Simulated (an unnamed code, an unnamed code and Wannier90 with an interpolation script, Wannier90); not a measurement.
**G0W0 band structure of AlN (honeycomb monolayer)**

Aim: the G0W0 bands of AlN (honeycomb monolayer) along the symmetry lines, with the gap off the mesh.

Main program and level: unnamed code; PBE, Wannier functions and G0W0, plane waves, PAW.

## (1) Starting point

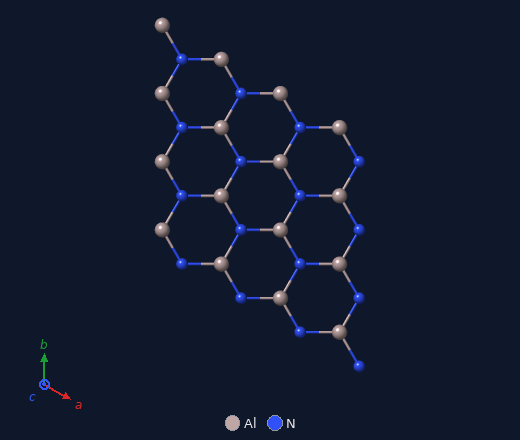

The cell as given, from above (aluminium light grey, nitrogen blue). 4×4×1 cells are drawn.

The cell holds 2 atoms: 1 Al and 1 N. Its edges and angles: a = 3.127 Å, b = 3.127 Å, c = 23.200 Å, α = 90.0°, β = 90.0°, γ = 120.0°. Vacuum lies along c.

The structure was relaxed with PBE. The structure was generated from a model, not taken from a measurement. The runs that relaxed it are not among those shown. The default PAW set here is soft_2. Its files were made with PBE. The Coulomb interaction is cut off across the vacuum.

## (2) PBE bands

Levels along a band path, at the cheap level, show where the edges lie and whether the meshes to come will hold them.

This step: DFT, PBE, plane waves, PAW.

The input, input.yaml:

```yaml
crystal:
  lattice:
    - [3.1269253043, 0.0, 0.0]
    - [-1.5634626521, 2.7079967493, 0.0]
    - [0.0, 0.0, 23.2]
  atoms:
    - { symbol: Al, position: [0.3333333333, 0.6666666667, 0.5000002682] }
    - { symbol: "N", position: [0.6666666667, 0.3333333333, 0.4999997318] }
  periodic: [true, true, false]
kpoints:
  mp_grid: { grid: [12, 12, 1] }
  band_path:
    path:
      - [0, 0, 0]
      - [0.5, 0, 0]
      - [0.3333333333333, 0.3333333333333, 0]
      - [0, 0, 0]
    npoints: 10
hamiltonian:
  xc: pbe
scf:
  occupations: { method: fermi_dirac, width: 0.02 }
  n_extra_bands: 96
output:
  eigenvalues: true
  fatbands: true
  write_density: true
  write_potential: true
  elf: true
  volumetric_format: npy
```

Started as:

```
$ dft run input.yaml --threads 12 --pin off --max-ram 22118MiB --backend cpu --events-out ev --progress --plain --runs-dir out
```

Numbers of over 12 decimals in the logs are rounded to 6 here.

The log of the run:

```text
Warning: the atoms were moved onto the symmetric positions of the space group found under crystal.symmetry.tolerance 1.0e-5 (fractional; no operation is sought that the atoms, as they stand in a round, miss by more than twice it, and no atom is moved by as much as it), and the run uses the moved positions. Before a round's move an operation carried an atom to 1.24e-5 Å from where it should land, the largest such dist [...]
scf.n_extra_bands = 96 over 4 filled bands (N_el = 8.0): the run solves 100 bands
Engine: dft, aarch64-unknown-linux-gnu
Pseudopotentials: kind: paw
Pseudopotential: Al, paw, valence charge 3, recommended cutoff 420 eV (normal), Al.paw
Pseudopotential: N, paw, valence charge 5, recommended cutoff 420 eV (normal), N.paw
Functional definition: PBE
  parameter kappa = 0.804
  parameter beta = 0.066725
  exchange = pbe_x(kappa = kappa, mu = beta*pi^2/3)
  correlation = pbe_c(beta = beta)
Crystal: 2 atoms, lattice volume = 196.451 Å³
Basis set: ecut = 420 eV, 3809 PW (Γ)
Bands: 100, of which v1, the nominal top of the filled ones, is band 4 counted from 1 (3 counted from 0)
Symmetry: 12 space group operations
Space group: P-6m2 (ITA 187), of the structure as read, at distance tolerance 5.8e-5 Å
k-points: 19 of 144 (time reversal used)
Non-local potential: Al, projectors of the file, l = 0: 2, l = 1: 2, l = 2: 1
Non-local potential: N, projectors of the file, l = 0: 2, l = 1: 2, l = 2: 1
PAW form: soft (Blöchl's): semilocal exchange-correlation on the pseudo side does not see the compensation charge
PAW one-centre angular grid: Al, 110 points (default); XC on 64 Gauss nodes
PAW one-centre angular grid: N, 110 points (default); XC on 64 Gauss nodes
Initial density: superposition of atomic densities (neutral atoms: chi_scale 0, normalization atom), corrected by the library's trained network
Initial wavefunctions: pseudopotential atomic-orbital guess
Functional: x = pbe(κ = 0.804, μ = 0.219515), c = pbe(β = 0.066725)
SCF iter   1: F=—  HF=-923.230815 eV  |F-HF|=—  |Δ(HF+E_count)|=         —  Δρ=7.84e-4  dr2=9.33e-4  ethr=1.77e-3  ⟨swp⟩=7.5  Hψ=7323  notcnv=0  defer=1513
preconditioner: auto → none  [insulator: Δε(μ)=2.933 eV  Ē_g=30.308 eV  σ=0.020 eV  W_gap=1.00  n_scr=10 (ndim 8)  ℏωp=7.5 eV  f_vac=0.781  D(μ)=0.00/eV (n_scr^D=0)  ε∞_Penn≈1.1]
SCF iter   2: F=—  HF=-923.232422 eV  |F-HF|=—  |Δ(HF+E_count)|=   1.61e-3  Δρ=3.66e-4  dr2=2.00e-4  ethr=1.17e-5  ⟨swp⟩=2.8  Hψ=2430  notcnv=0  defer=1683
SCF iter   3: F=—  HF=-923.233572 eV  |F-HF|=—  |Δ(HF+E_count)|=   1.15e-3  Δρ=1.28e-4  dr2=4.01e-5  ethr=2.50e-6  ⟨swp⟩=3.6  Hψ=550  notcnv=0  defer=1683
SCF iter   4: F=—  HF=-923.233582 eV  |F-HF|=—  |Δ(HF+E_count)|=   9.75e-6  Δρ=2.40e-5  dr2=1.21e-6  ethr=5.01e-7  ⟨swp⟩=2.1  Hψ=1832  notcnv=0  defer=1683
SCF iter   5: F=—  HF=-923.233590 eV  |F-HF|=—  |Δ(HF+E_count)|=   8.81e-6  Δρ=9.45e-6  dr2=1.11e-7  ethr=1.52e-8  ⟨swp⟩=2.4  Hψ=440  notcnv=0  defer=1683
SCF iter   6: F=-923.233590 eV  HF=-923.233590 eV  |F-HF|=1.14e-8  |Δ(HF+E_count)|=   1.21e-7  Δρ=4.16e-6  dr2=1.71e-8  ethr=1.25e-9  ⟨swp⟩=16.8  Hψ=20058  notcnv=0
SCF 1 converged in 6 iterations: F = -923.233590 eV  dr2 = 1.71e-8
[...]
NSCF: frozen V_eff on 31 k-points
WARN: The output density's exchange-correlation potential varies sharply where the density is thin. Do not read a vacuum level from v_tot or v_xc, or from such a field of the output density. On a cell that repeats whose density bears no net charge and no dipole along the vacuum's axis use v_es (v_loc + v_h of the components); under efield.dipole_correction with no amplitude use v_es + v_field, which holds any externa [...]
SCF converged after 6 iterations
Free energy (F): -923.233590 eV
Harris-Foulkes:  -923.233590 eV  (|F-HF|=1.14e-8)
Internal energy: -923.233590 eV  (E = F + TS)
E sigma→0 (E₀):  -923.233590 eV
Fermi energy:    -3.858653 eV
--- Per-component energies (eV) ---
  E_band       = -80.305092
  E_kinetic    = 155.744105
  E_local      = -3809.563103  (includes V_loc(G=0)·N_el)
  E_nonlocal   = 55.978905
  E_hartree    = 1823.128953
  E_xc         = -100.058789
  E_vxc        = -105.454849  (∫ρ·V_xc dr)
  E_paw        = -595.179625  (= ΣΔE_a)
  E_vpaw       = -23.269767  (= ΣTr[D̂ρ^β])
  E_aug_tail   = 0.000095  (compensation charges beyond the density's cutoff)
  E_ewald      = 1546.715869
  E_smearing   = -0.000000  (= −TS)
  E_closure    = -0.000000  (closes the sum)
  Σ components = -923.233590   (vs F -923.233590, Δ=0.00e0)
--- Band table (eV; the first three rows and the last of 19) ---
  k-point 0: bands = [-18.9924, -7.5694, -6.0346, -6.0346, -2.4132, -0.4468 (-0.4526°), 0.1729, 0.6904, ... 92 higher]
  k-point 1: bands = [-18.9181, -7.4745, -6.4173, -6.0902, -2.1524, -0.3340 (-0.3390°), 0.3359, 0.8128, ... 92 higher]
  k-point 2: bands = [-18.7055, -7.2974, -7.1986, -6.2366, -1.5551, -0.0217 (-0.0245°), 0.7972, 1.1677, ... 92 higher]
  k-point 18: bands = [-17.4218, -9.1480, -8.9175, -5.3192, 0.7128, 2.7654, 2.9801, 3.8200, ... 92 higher]
  ° read free of the cell's end (the report's vacuum.weakly_bound_levels)
```

The job ended after 10 s (12 threads of Arm Neoverse V2, shared host; peak memory 1.6 GiB).

This step gave:

```yaml
filled_bands: 4
gap: 2.906 eV
valence_top_at: K
conduction_bottom_at: Γ
least_direct_gap: 3.621 eV
```

The gap is indirect, with the least direct gap 0.72 eV higher.

Electronic bands along the path, in eV, zero at the top of the highest nominally filled band; v1 is the highest filled band, c1 the lowest empty one:

```
point      v4     v3     v2     v1    c1    c2    c3    c4
    Γ  -13.67  -2.25  -0.72  -0.72  2.91  4.87  5.49  6.01
    M  -12.29  -4.83  -1.45  -0.29  5.32  6.14  8.31  9.53
    K  -12.10  -3.83  -3.60   0.00  6.03  8.08  8.30  9.14
    Γ  -13.67  -2.25  -0.72  -0.72  2.91  4.87  5.49  6.01
```

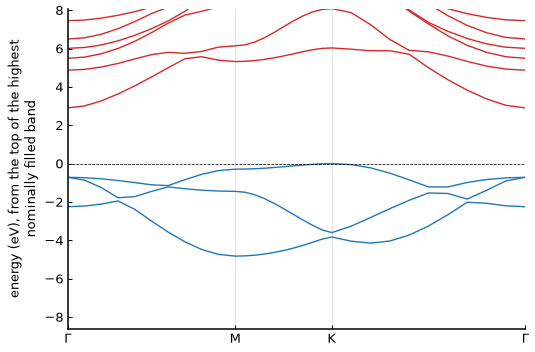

Electronic bands along the path; lines of filled and empty bands in two colours.

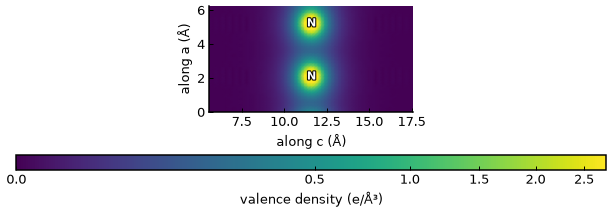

Valence density in the ca plane at fractional y = 0.333, with atoms of N within 0.2 Å of it. It is the smooth field of the valence electrons, not physical close to the nuclei. The colour scale is stretched toward low values. The far vacuum is left out of the map.

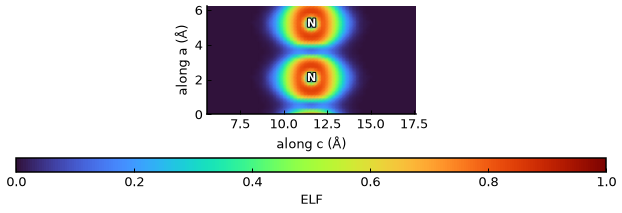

ELF in the ca plane at fractional y = 0.333, with atoms of N within 0.2 Å of it. It is the smooth field of the valence electrons, not physical close to the nuclei. The far vacuum is left out of the map.

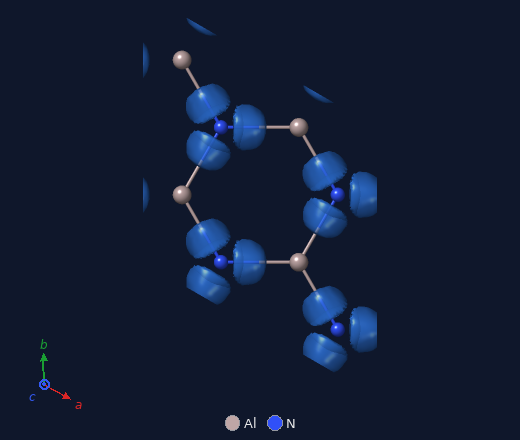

Surface of ELF = 0.81. 2×2×1 cells are drawn.

## (3) Overlaps and projections on 24×24×1

This step: overlaps and projections of PBE states for Wannier90, plane waves, PAW.

input.yaml, the sections that differ from step 2:

```yaml
kpoints:
  mp_grid: { grid: [12, 12, 1] }
scf:
  occupations: { method: fixed }
  n_extra_bands: 96
output:
  wannier:
    kmesh: [24, 24, 1]
    projections:
      - { species: Al, l: s, shell: 3 }
      - { species: Al, l: p, shell: 3 }
      - { species: "N", l: p, shell: 2 }
    minimise: false
    seedname: w
    disentanglement: { window: [-10.29, 11.44], frozen_window: [-10.29, 0.09] }
# crystal, hamiltonian: as in step 2
```

The log of the run:

```text
[...]
Crystal: 2 atoms, lattice volume = 196.451 Å³
Basis set: ecut = 420 eV, 3809 PW (Γ)
Bands: 100, of which v1, the nominal top of the filled ones, is band 4 counted from 1 (3 counted from 0)
Symmetry: 12 space group operations
[...]
k-points: 19 of 144 (time reversal used)
[...]
k-point 0: bands = [-18.9924, -7.5694, -6.0346, -6.0346, -2.4132, -0.4467 (-0.4526°), 0.1730, 0.6906, ... 92 higher]
  k-point 1: bands = [-18.9181, -7.4745, -6.4173, -6.0902, -2.1524, -0.3340 (-0.3390°), 0.3360, 0.8130, ... 92 higher]
  k-point 2: bands = [-18.7056, -7.2974, -7.1986, -6.2367, -1.5551, -0.0217 (-0.0245°), 0.7973, 1.1678, ... 92 higher]
  k-point 18: bands = [-17.4219, -9.1480, -8.9175, -5.3192, 0.7128, 2.7654, 2.9801, 3.8200, ... 92 higher]
  ° read free of the cell's end (the report's vacuum.weakly_bound_levels)
[key lines of the parts left out:]
SCF converged after 6 iterations
Free energy (F): -923.233590 eV
Fermi energy:    -5.319188 eV
```

It took 20 s on 12 threads; peak memory 4 GiB; 3.6 min of CPU time.

(Continued in part 2 of 3.)

[Paths, hosts, dates, memory and timing lines, banners, echoed tables and standing remarks are left out of the program output.]

[Logs are printed without paths, hosts, clocks, repeated set-up lines and the standing remarks that a program may print on its own settings, such as how far it seeks lower states.]

[Runs of the session that timed out or met a known fault of the program may be left out.]

[Hosts, paths, dates, database ids (printed as entryN), source tags and the programs' standing remarks are cut or masked in the printed files.]
